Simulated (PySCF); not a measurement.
**C2H10N2Sn2 (cyclo-(H2SnNMe)2): density, localisation and related maps**

Input

```
{"job": {"kind": "uv", "xc": "B3LYP", "basis": "def2-SVPD", "ip": true, "nstates": 10}, "charge": 0, "multiplicity": 1}
Sn     1.361081    -0.016821     0.713535
H      2.124872     1.493126     1.065045
H      2.338875    -1.320735     1.268353
N     -0.623598    -0.152689     1.209946
C     -1.282932     0.103738     2.461703
Sn    -1.364021    -0.128790    -0.700968
H     -2.285359    -1.516742    -1.136523
H     -2.194198     1.308019    -1.183705
N      0.625137    -0.228195    -1.188069
C      1.279016    -0.041229    -2.454619
H     -0.713532    -0.314187     3.312166
H     -2.274878    -0.382290     2.504655
H     -1.446937     1.178166     2.688550
H      2.290144    -0.488265    -2.458928
H      1.400661     1.018546    -2.762885
H      0.731298    -0.545571    -3.271835
```

Run with:

```sh
OMP_NUM_THREADS=1 python probes_run.py task.json out
```

Geometry: PBE0-D3(BJ)/def2-SVP; core potentials replace the inner electrons of Sn.

All numbers below come from B3LYP/def2-SVPD, SCF density, gas phase, scalar-relativistic core potentials on the heavy atoms (PySCF).

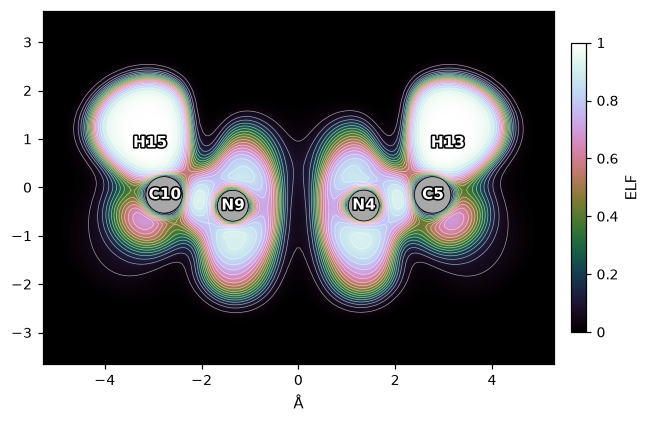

Figure 1. ELF on the plane of atoms N9, C10 and H15. Grey discs cover the atomic cores.

**What do the fields say about this system?**

- The section cuts through N, C and H sites.
- C–N (1.44 Å): the ELF peaks at about 0.95 between the atoms (localised, covalent bonding).
- C–H (1.11 Å): the ELF climbs to about 1 towards the hydrogen, as it does in any bond to H (a covalent bond by its length).
- The ELF also peaks beside N4 and N9, away from the bonds: lone-pair regions.

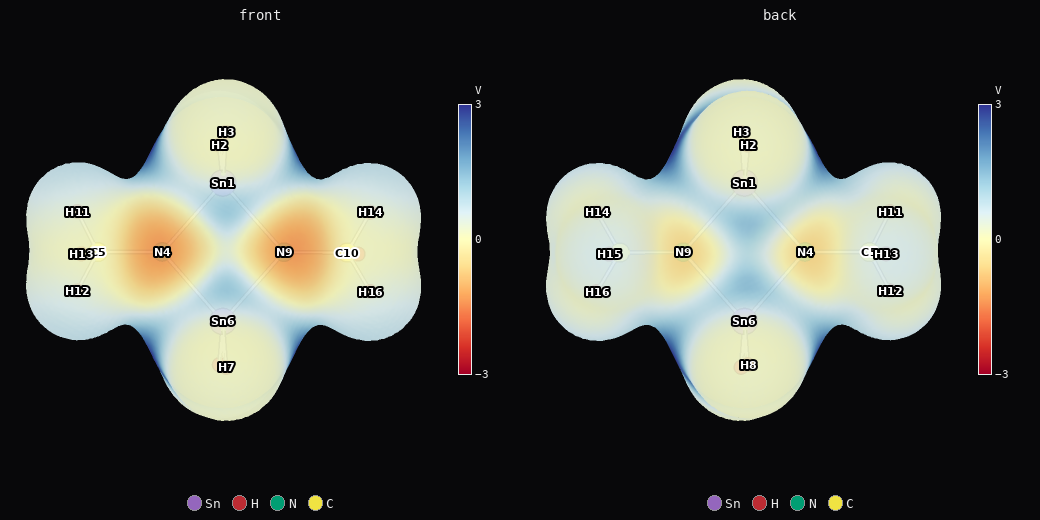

Figure 2. The electrostatic potential painted on the density surface at 0.004 e/bohr³, seen from the front and from behind; the colour scale runs from red (negative) to blue (positive).

**Where is the surface potential most negative and most positive?**

The most negative region (about −1.3 V, or −30 kcal/mol for a unit charge) lies over N4 and N9, the most positive (about +2.8 V, or +65 kcal/mol for a unit charge) over Sn1 and Sn6.

**How polar is the molecule by this calculation?**

Its dipole moment is 0.36 D.

Timing: the TDDFT B3LYP/def2-SVPD run behind this (16 atoms in its input) took 3.4 min on one thread of Arm Neoverse V1, with a peak memory of 1.2 GiB. The host was shared with other jobs.
